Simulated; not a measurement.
Cd$_{28}$Mg$_{4}$O$_{32}$: geometry relaxation (part 1 of 2)

System: Cd$_{28}$Mg$_{4}$O$_{32}$ (64 atoms in the cell).
Method: DFT, PBEsol, PAW, plane waves.

The structure was built on a prototype by a generator; it need not be a known phase.

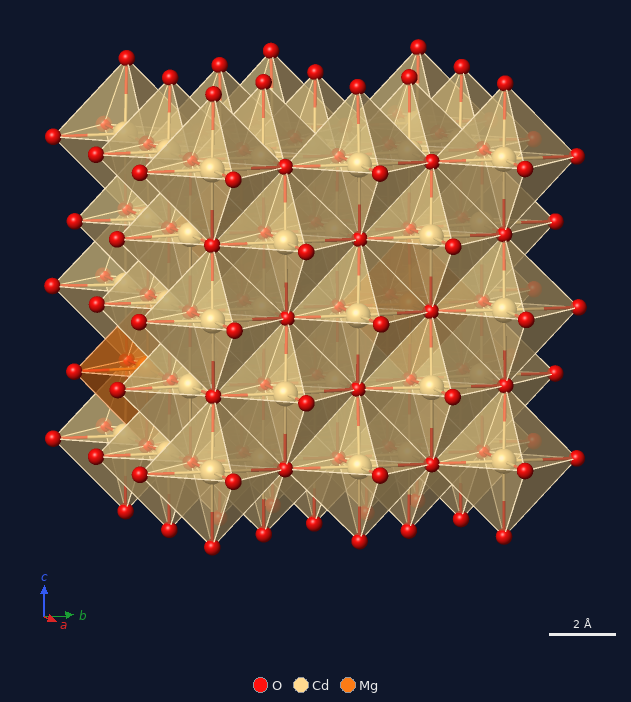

*The input geometry (polyhedral view of the cell of the calculation, seen slightly off an axis; polyhedra are completed across the faces of the cell). An atom can appear more than once, as a periodic image.*

## Input file
```yaml
crystal:
  lattice:
    - [9.266866, 0.000000, 0.000000]
    - [0.000000, 9.266866, 0.000000]
    - [0.000000, 0.000000, 9.266866]
  atoms:
    - { symbol: O, position: [0.251054, 0.996740, 0.996585] }
    - { symbol: O, position: [0.251118, 0.000783, 0.496843] }
    - { symbol: O, position: [0.249785, 0.500008, 0.999041] }
    - { symbol: O, position: [0.249116, 0.503700, 0.499279] }
    - { symbol: O, position: [0.748954, 0.999642, 0.001644] }
    - { symbol: O, position: [0.751433, 0.997013, 0.500016] }
    - { symbol: O, position: [0.750607, 0.503539, 0.997362] }
    - { symbol: O, position: [0.748569, 0.503967, 0.500005] }
    - { symbol: O, position: [0.002442, 0.248049, 0.999754] }
    - { symbol: O, position: [0.002112, 0.254184, 0.499575] }
    - { symbol: O, position: [0.997989, 0.751872, 0.997988] }
    - { symbol: O, position: [0.000129, 0.748458, 0.504042] }
    - { symbol: O, position: [0.503236, 0.248423, 0.996976] }
    - { symbol: O, position: [0.498286, 0.250884, 0.499250] }
    - { symbol: O, position: [0.500721, 0.749406, 0.998596] }
    - { symbol: O, position: [0.499226, 0.752851, 0.502313] }
    - { symbol: O, position: [0.999628, 0.003440, 0.249187] }
    - { symbol: O, position: [0.001191, 0.998915, 0.749780] }
    - { symbol: O, position: [0.000616, 0.497693, 0.255759] }
    - { symbol: O, position: [0.000796, 0.503863, 0.751919] }
    - { symbol: O, position: [0.499638, 0.003581, 0.244258] }
    - { symbol: O, position: [0.499060, 0.000852, 0.747340] }
    - { symbol: O, position: [0.498694, 0.501929, 0.244307] }
    - { symbol: O, position: [0.501614, 0.496778, 0.751093] }
    - { symbol: O, position: [0.248268, 0.248021, 0.246951] }
    - { symbol: O, position: [0.249445, 0.246850, 0.748371] }
    - { symbol: O, position: [0.251697, 0.748661, 0.250439] }
    - { symbol: O, position: [0.252763, 0.750057, 0.748334] }
    - { symbol: O, position: [0.744895, 0.250814, 0.249959] }
    - { symbol: O, position: [0.748482, 0.250605, 0.753590] }
    - { symbol: O, position: [0.748054, 0.749902, 0.248848] }
    - { symbol: O, position: [0.748945, 0.747625, 0.748176] }
    - { symbol: Cd, position: [0.998542, 0.999116, 0.998929] }
    - { symbol: Cd, position: [0.002469, 0.999537, 0.498961] }
    - { symbol: Cd, position: [0.999223, 0.503481, 0.997894] }
    - { symbol: Cd, position: [0.997510, 0.499859, 0.498475] }
    - { symbol: Cd, position: [0.497720, 0.998150, 0.000150] }
    - { symbol: Cd, position: [0.497238, 0.998016, 0.500182] }
    - { symbol: Cd, position: [0.496960, 0.499695, 0.998702] }
    - { symbol: Cd, position: [0.495349, 0.497535, 0.501995] }
    - { symbol: Cd, position: [0.250726, 0.252140, 0.999292] }
    - { symbol: Cd, position: [0.251199, 0.252454, 0.500754] }
    - { symbol: Cd, position: [0.250279, 0.753421, 0.004854] }
    - { symbol: Cd, position: [0.246774, 0.749703, 0.499936] }
    - { symbol: Cd, position: [0.748993, 0.248446, 0.001104] }
    - { symbol: Cd, position: [0.749167, 0.252133, 0.501512] }
    - { symbol: Cd, position: [0.751942, 0.749512, 0.002150] }
    - { symbol: Cd, position: [0.255889, 0.004829, 0.746477] }
    - { symbol: Cd, position: [0.248030, 0.498601, 0.749896] }
    - { symbol: Cd, position: [0.750282, 0.997405, 0.253413] }
    - { symbol: Cd, position: [0.749117, 0.998143, 0.755367] }
    - { symbol: Cd, position: [0.746455, 0.502592, 0.249027] }
    - { symbol: Cd, position: [0.748437, 0.500092, 0.747904] }
    - { symbol: Cd, position: [0.000997, 0.249603, 0.249014] }
    - { symbol: Cd, position: [0.000623, 0.250560, 0.751009] }
    - { symbol: Cd, position: [0.999996, 0.751070, 0.251671] }
    - { symbol: Cd, position: [0.001443, 0.749075, 0.751179] }
    - { symbol: Cd, position: [0.501474, 0.248192, 0.252579] }
    - { symbol: Cd, position: [0.501084, 0.745629, 0.250438] }
    - { symbol: Cd, position: [0.500566, 0.752899, 0.748438] }
    - { symbol: Mg, position: [0.750355, 0.753972, 0.496756] }
    - { symbol: Mg, position: [0.250772, 0.001167, 0.252552] }
    - { symbol: Mg, position: [0.251188, 0.503045, 0.245592] }
    - { symbol: Mg, position: [0.502451, 0.247064, 0.751965] }
  symmetry: { detect: false }
kpoints:
  mp_grid: { grid: [1, 1, 1], shift: [0.25, 0.25, 0.25] }
hamiltonian:
  xc: pbesol
scf:
  occupations: { method: fermi_dirac, width: 0.01 }
relax:
  f_tol: 0.03
  max_steps: 80
  escape_saddle: false
  adjacent_minimum: "off"
  cell: { fix: [shape] }
output:
  forces: true
  eigenvalues: true
  populations: true
```

Hardware: 1 × NVIDIA H100 80GB HBM3, 4 threads of AMD EPYC, 45 GiB of memory available, shared host.

Launch command:
```bash
dft run in.yaml --threads 4 --pin off --max-ram 42750MiB --runs-dir r --events-out ev --progress --plain --backend cuda --devices 0, --max-vram 37GiB
```

## Log
```
Pseudopotentials: kind: paw
Functional definition: PBEsol
  exchange = pbesol_x
  correlation = pbesol_c
Crystal: 64 atoms, lattice volume = 795.790 Å³
Basis set: ecut = 420 eV, 15515 PW (Γ), exchange–correlation on 128×128×128 points (8 copies of the dense FFT grid, shifted against one another)
Bands: 476, of which v1, the nominal top of the filled ones, is band 396 counted from 1 (395 counted from 0)
Symmetry: 1 space group operations
k-points: 1
Non-local potential: O, projectors of the file, l = 0: 2, l = 1: 2, l = 2: 1
Non-local potential: Cd, projectors of the file, l = 0: 3, l = 1: 2, l = 2: 2, l = 3: 1
Non-local potential: Mg, projectors of the file, l = 0: 3, l = 1: 2, l = 2: 1
PAW form: soft (Blöchl's): semilocal exchange-correlation on the pseudo side does not see the compensation charge
PAW frozen core: O, regenerated for the run's functional, and the local potential with it (the file was generated under x = pbe(κ = 0.804, μ = 0.2195149727645171), c = pbe(β = 0.06672455060314922))
PAW frozen core: Cd, regenerated for the run's functional, and the local potential with it (the file was generated under x = pbe(κ = 0.804, μ = 0.2195149727645171), c = pbe(β = 0.06672455060314922))
PAW frozen core: Mg, regenerated for the run's functional, and the local potential with it (the file was generated under x = pbe(κ = 0.804, μ = 0.2195149727645171), c = pbe(β = 0.06672455060314922))
PAW one-centre angular grid: O, 110 points (default); XC on 64 Gauss nodes
PAW one-centre angular grid: Cd, 590 points (default); XC on 64 Gauss nodes
PAW one-centre angular grid: Mg, 110 points (default); XC on 64 Gauss nodes
Initial density: superposition of atomic densities (neutral atoms: chi_scale 0, normalization atom), corrected by the library's trained network
Initial wavefunctions: pseudopotential atomic-orbital guess
Functional: x = pbesol(κ = 0.804, μ = 0.12345679012345678), c = pbesol(β = 0.046)
SCF iter   1: F=—  HF=-254746.321919 eV  |F-HF|=—  |Δ(HF+E_count)|=         —  Δρ=1.58e-2  dr2=1.65e0  ethr=1.77e-3  ⟨swp⟩=6.0  Hψ=1630  notcnv=0
preconditioner: auto → Resta (q_TF=auto, 2.726 Å⁻¹)  ε∞=6.0  [insulator: Δε(μ)=1.166 eV  Ē_g=13.575 eV  σ=0.010 eV  W_gap=1.00  n_scr=256 (ndim 8)  ℏωp=30.5 eV  f_vac=0.000  D(μ)=0.00/eV (n_scr^D=0)  ε∞_Penn≈6.0]
SCF iter   2: F=—  HF=-254745.963149 eV  |F-HF|=—  |Δ(HF+E_count)|=   3.59e-1  Δρ=6.52e-3  dr2=3.37e-1  ethr=2.08e-4  ⟨swp⟩=2.0  Hψ=552  notcnv=0  defer=76
SCF iter   3: F=—  HF=-254745.894774 eV  |F-HF|=—  |Δ(HF+E_count)|=   6.84e-2  Δρ=1.07e-3  dr2=6.42e-3  ethr=4.26e-5  ⟨swp⟩=2.0  Hψ=668  notcnv=0  defer=76
SCF iter   4: F=—  HF=-254745.904326 eV  |F-HF|=—  |Δ(HF+E_count)|=   9.55e-3  Δρ=2.82e-4  dr2=7.50e-4  ethr=8.11e-7  ⟨swp⟩=3.0  Hψ=669  notcnv=0  defer=76
SCF iter   5: F=—  HF=-254745.881439 eV  |F-HF|=—  |Δ(HF+E_count)|=   2.29e-2  Δρ=6.38e-5  dr2=2.20e-5  ethr=9.48e-8  ⟨swp⟩=2.0  Hψ=636  notcnv=0  defer=76
SCF iter   6: F=—  HF=-254745.899170 eV  |F-HF|=—  |Δ(HF+E_count)|=   1.77e-2  Δρ=1.99e-5  dr2=2.03e-6  ethr=2.77e-9  ⟨swp⟩=2.0  Hψ=768  notcnv=0  defer=76
SCF iter   7: F=-254745.899170 eV  HF=-254745.899170 eV  |F-HF|=6.29e-8  |Δ(HF+E_count)|=   1.38e-7  Δρ=3.15e-6  dr2=8.52e-8  ethr=1.26e-11  ⟨swp⟩=7.0  Hψ=2482  notcnv=0
SCF 1 converged in 7 iterations: F = -254745.899170 eV  dr2 = 8.52e-8
  greatest PAW one-centre occupation: 1.000 electrons in one spin orbital (limit 2), on the Cd atom at site 58 (counted from 0), in its partial waves of l = 0
relax step   1: F+E_penalty+E_count = -254745.89917029 eV  Δ(F+E_penalty+E_count) = +0.000e0 eV  max|allowed force component| = 1.093e0 eV/Å  Δτ_max = 0.0000 Å  P = +2.062 GPa  Ω = 795.790 Å³  fix = [alpha, beta, gamma, b/a, c/a]  reactions: b/a -0.017, c/a +0.027 GPa; alpha +0.200, beta +0.185, gamma +0.221 GPa/rad  (7 SCF iters, dr2 threshold 1.00e-7 eV, accepted)
Crystal: 64 atoms, lattice volume = 807.628 Å³
Basis set: ecut = 420 eV, 15791 PW (Γ), exchange–correlation on 128×128×128 points (8 copies of the dense FFT grid, shifted against one another)
Initial density: handed on by an earlier stage of this run
Initial wavefunctions: those handed on with the density
iter 1 solved again at ethr=3.87e-5 eV; its pass at ethr=3.10e-3 eV (dr2=3.06e-1 eV) is discarded
SCF iter   1: F=—  HF=-254747.115487 eV  |F-HF|=—  |Δ(HF+E_count)|=         —  Δρ=8.53e-3  dr2=3.05e-1  ethr=3.87e-5  ⟨swp⟩=3.0  Hψ=2188  notcnv=0
preconditioner: auto → Resta (q_TF=auto, 2.719 Å⁻¹)  ε∞=6.0  [insulator: Δε(μ)=1.214 eV  Ē_g=13.531 eV  σ=0.010 eV  W_gap=1.00  n_scr=256 (ndim 8)  ℏωp=30.3 eV  f_vac=0.000  D(μ)=0.00/eV (n_scr^D=0)  ε∞_Penn≈6.0]
SCF iter   2: F=—  HF=-254747.046472 eV  |F-HF|=—  |Δ(HF+E_count)|=   6.90e-2  Δρ=4.08e-3  dr2=7.10e-2  ethr=3.85e-5  ⟨swp⟩=3.0  Hψ=810  notcnv=0
SCF iter   3: F=—  HF=-254747.039321 eV  |F-HF|=—  |Δ(HF+E_count)|=   7.15e-3  Δρ=5.60e-4  dr2=2.62e-3  ethr=8.96e-6  ⟨swp⟩=2.0  Hψ=810  notcnv=0
SCF iter   4: F=—  HF=-254747.032043 eV  |F-HF|=—  |Δ(HF+E_count)|=   7.28e-3  Δρ=1.82e-4  dr2=3.24e-4  ethr=3.31e-7  ⟨swp⟩=2.0  Hψ=828  notcnv=0
SCF iter   5: F=—  HF=-254747.031945 eV  |F-HF|=—  |Δ(HF+E_count)|=   9.80e-5  Δρ=6.12e-5  dr2=4.33e-5  ethr=4.08e-8  ⟨swp⟩=2.0  Hψ=825  notcnv=0
SCF iter   6: F=-254747.031933 eV  HF=-254747.031934 eV  |F-HF|=9.73e-7  |Δ(HF+E_count)|=   1.16e-5  Δρ=1.39e-5  dr2=1.98e-6  ethr=8.08e-10  ⟨swp⟩=8.0  Hψ=2087  notcnv=0
SCF 2 converged in 6 iterations: F = -254747.031933 eV  dr2 = 1.98e-6
relax step   2: F+E_penalty+E_count = -254747.03193284 eV  Δ(F+E_penalty+E_count) = -1.133e0 eV  max|allowed force component| = 4.725e-1 eV/Å  Δτ_max = 0.0952 Å  P = -0.981 GPa  Ω = 807.628 Å³  energy of the carried Pulay correction = -3.975e-2 eV  fix = [alpha, beta, gamma, b/a, c/a]  reactions: b/a +0.080, c/a -0.031 GPa; alpha +0.194, beta +0.175, gamma +0.199 GPa/rad  (6 SCF iters, dr2 thresho
Crystal: 64 atoms, lattice volume = 799.288 Å³
iter 1 solved again at ethr=2.52e-5 eV; its pass at ethr=3.10e-3 eV (dr2=1.99e-1 eV) is discarded
SCF iter   1: F=—  HF=-254747.484786 eV  |F-HF|=—  |Δ(HF+E_count)|=         —  Δρ=7.46e-3  dr2=1.99e-1  ethr=2.52e-5  ⟨swp⟩=4.0  Hψ=2091  notcnv=0
preconditioner: auto → Resta (q_TF=auto, 2.724 Å⁻¹)  ε∞=6.0  [insulator: Δε(μ)=1.218 eV  Ē_g=13.630 eV  σ=0.010 eV  W_gap=1.00  n_scr=256 (ndim 8)  ℏωp=30.4 eV  f_vac=0.000  D(μ)=0.00/eV (n_scr^D=0)  ε∞_Penn≈6.0]
  greatest PAW one-centre occupation: 1.000 electrons in one spin orbital (limit 2), on the Cd atom at site 43 (counted from 0), in its partial waves of l = 0
relax step   3: F+E_penalty+E_count = -254747.43822402 eV  Δ(F+E_penalty+E_count) = -4.063e-1 eV  max|allowed force component| = 2.831e-2 eV/Å  Δτ_max = 0.0923 Å  P = +0.278 GPa  Ω = 799.288 Å³  energy of the carried Pulay correction = -1.181e-2 eV  fix = [alpha, beta, gamma, b/a, c/a]  reactions: b/a -0.005, c/a +0.005 GPa; alpha +0.195, beta +0.171, gamma +0.193 GPa/rad  (6 SCF iters, dr2 thresh
Crystal: 64 atoms, lattice volume = 800.685 Å³
iter 1 solved again at ethr=3.79e-7 eV; its pass at ethr=3.10e-3 eV (dr2=3.00e-3 eV) is discarded
SCF iter   1: F=—  HF=-254747.421273 eV  |F-HF|=—  |Δ(HF+E_count)|=         —  Δρ=9.06e-4  dr2=3.05e-3  ethr=3.79e-7  ⟨swp⟩=3.0  Hψ=1764  notcnv=0
preconditioner: auto → Resta (q_TF=auto, 2.723 Å⁻¹)  ε∞=6.0  [insulator: Δε(μ)=1.221 eV  Ē_g=13.620 eV  σ=0.010 eV  W_gap=1.00  n_scr=256 (ndim 8)  ℏωp=30.4 eV  f_vac=0.000  D(μ)=0.00/eV (n_scr^D=0)  ε∞_Penn≈6.0]
SCF iter   2: F=—  HF=-254747.430612 eV  |F-HF|=—  |Δ(HF+E_count)|=   9.34e-3  Δρ=4.50e-4  dr2=7.52e-4  ethr=3.79e-7  ⟨swp⟩=2.0  Hψ=756  notcnv=0
SCF iter   3: F=—  HF=-254747.420153 eV  |F-HF|=—  |Δ(HF+E_count)|=   1.05e-2  Δρ=5.92e-5  dr2=2.57e-5  ethr=9.50e-8  ⟨swp⟩=2.0  Hψ=756  notcnv=0
SCF iter   4: F=—  HF=-254747.436071 eV  |F-HF|=—  |Δ(HF+E_count)|=   1.59e-2  Δρ=2.24e-5  dr2=3.07e-6  ethr=3.24e-9  ⟨swp⟩=2.0  Hψ=844  notcnv=0
SCF iter   5: F=—  HF=-254747.436071 eV  |F-HF|=—  |Δ(HF+E_count)|=   4.14e-7  Δρ=6.39e-6  dr2=2.33e-7  ethr=3.88e-10  ⟨swp⟩=2.0  Hψ=840  notcnv=0
SCF iter   6: F=-254747.436071 eV  HF=-254747.436071 eV  |F-HF|=2.01e-9  |Δ(HF+E_count)|=   6.73e-8  Δρ=1.08e-6  dr2=1.01e-8  ethr=2.44e-11  ⟨swp⟩=3.0  Hψ=1244  notcnv=0
SCF 4 converged in 6 iterations: F = -254747.436071 eV  dr2 = 1.01e-8
relax step   4: F+E_penalty+E_count = -254747.43607099 eV  Δ(F+E_penalty+E_count) = +2.153e-3 eV  max|allowed force component| = 2.122e-2 eV/Å  Δτ_max = 0.0135 Å  P = +0.003 GPa  Ω = 800.685 Å³  energy of the carried Pulay correction = -1.651e-2 eV  fix = [alpha, beta, gamma, b/a, c/a]  reactions: b/a -0.013, c/a +0.007 GPa; alpha +0.190, beta +0.171, gamma +0.190 GPa/rad  (6 SCF iters, dr2 thresh
Initial wavefunctions: pseudopotential atomic-orbital guess (no wavefunctions were taken with the density)
iter 1 solved again at ethr=1.71e-8 eV; its pass at ethr=3.10e-3 eV (dr2=1.35e-4 eV) is discarded
SCF iter   1: F=—  HF=-254747.438383 eV  |F-HF|=—  |Δ(HF+E_count)|=         —  Δρ=7.03e-5  dr2=4.45e-6  ethr=1.71e-8  ⟨swp⟩=4.0  Hψ=2996  notcnv=0
preconditioner: auto → Resta (q_TF=auto, 2.723 Å⁻¹)  ε∞=6.0  [insulator: Δε(μ)=1.222 eV  Ē_g=13.621 eV  σ=0.010 eV  W_gap=1.00  n_scr=256 (ndim 8)  ℏωp=30.4 eV  f_vac=0.000  D(μ)=0.00/eV (n_scr^D=0)  ε∞_Penn≈6.0]
SCF iter   2: F=—  HF=-254747.454601 eV  |F-HF|=—  |Δ(HF+E_count)|=   1.62e-2  Δρ=3.42e-5  dr2=8.21e-7  ethr=5.62e-10  ⟨swp⟩=2.0  Hψ=844  notcnv=0
SCF iter   3: F=—  HF=-254747.454612 eV  |F-HF|=—  |Δ(HF+E_count)|=   1.07e-5  Δρ=6.61e-6  dr2=8.03e-8  ethr=1.04e-10  ⟨swp⟩=2.0  Hψ=843  notcnv=0
SCF iter   4: F=—  HF=-254747.454612 eV  |F-HF|=—  |Δ(HF+E_count)|=   2.83e-7  Δρ=1.42e-6  dr2=3.57e-9  ethr=1.01e-11  ⟨swp⟩=2.0  Hψ=844  notcnv=0
iter 5 did not close the SCF: its close was put off for the readings that it lacked (scf_convergence_deferred on its scf_iter line)
SCF iter   5: F=-254747.454612 eV  HF=-254747.454612 eV  |F-HF|=5.82e-11  |Δ(HF+E_count)|=   6.02e-9  Δρ=1.97e-7  dr2=1.80e-10  ethr=1.00e-12  ⟨swp⟩=2.0  Hψ=822  notcnv=0
SCF iter   6: F=-254747.454612 eV  HF=-254747.454612 eV  |F-HF|=8.73e-11  |Δ(HF+E_count)|=  2.91e-11  Δρ=6.70e-8  dr2=3.81e-11  ethr=1.00e-12  ⟨swp⟩=2.0  Hψ=1218  notcnv=0
SCF 5 converged in 6 iterations: F = -254747.454612 eV  dr2 = 3.81e-11
relax step   5: F+E_penalty+E_count = -254747.45461187 eV  Δ(F+E_penalty+E_count) = -1.854e-2 eV  max|allowed force component| = 2.112e-2 eV/Å  Δτ_max = 0.0000 Å  P = +0.033 GPa  Ω = 800.685 Å³  fix = [alpha, beta, gamma, b/a, c/a]  reactions: b/a -0.013, c/a +0.007 GPa; alpha +0.196, beta +0.176, gamma +0.196 GPa/rad  stress off target by 3.28e-2 GPa on what of the cell is left free  SCF on the b
```

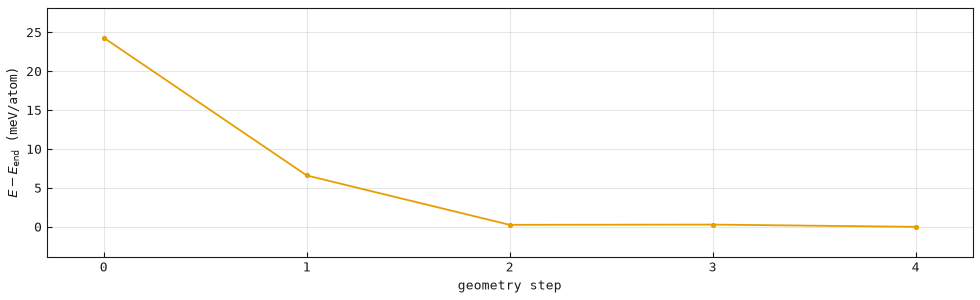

*Progress of the relaxation, step by step (the first geometry is step 0 here and step 1 in the log).*

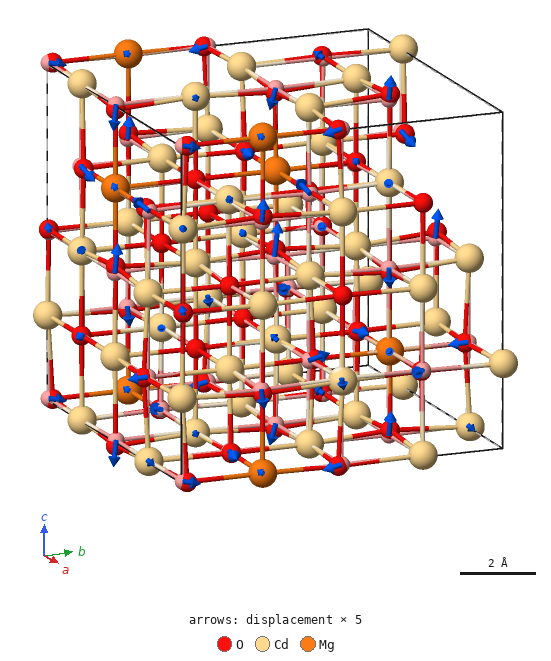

*Start (faint) and end (solid) with the displacements (without the part carried along by the change of the cell) as blue arrows, magnified 5 times (ball-and-stick view of the cell of the calculation (origin shifted), seen slightly off an axis).*

After 4 geometry steps the energy has fallen by 24.3 meV per atom. The largest force component goes from 1.1 to 0.021 eV/Å. Pressure: 2.06 GPa at the start and 0.03 GPa at the end. O1 moves most relative to the cell: 0.19 Å. By element the largest moves are O 0.19 Å, Cd 0.07 Å, Mg 0.05 Å. Cell: a = b = c 9.267 → 9.286 Å (+0.2 %). Volume +0.6 %. Among the contacts that change: O1–Mg62 2.372 → 2.167 Å, O4–Mg63 2.351 → 2.167 Å, O12–Cd44 2.286 → 2.467 Å, O23–Cd52 2.296 → 2.472 Å. Among the angles that change: O22–Cd48–O26 92.5° → 84.4°, O4–Cd40–O23 90.1° → 82.7°, O12–Cd56–O31 90.7° → 83.4°. The space group (tolerance 0.01 Å) goes from P1 (No. 1) to Cc (No. 9). (Atoms are counted from 1 in the order of the input.)
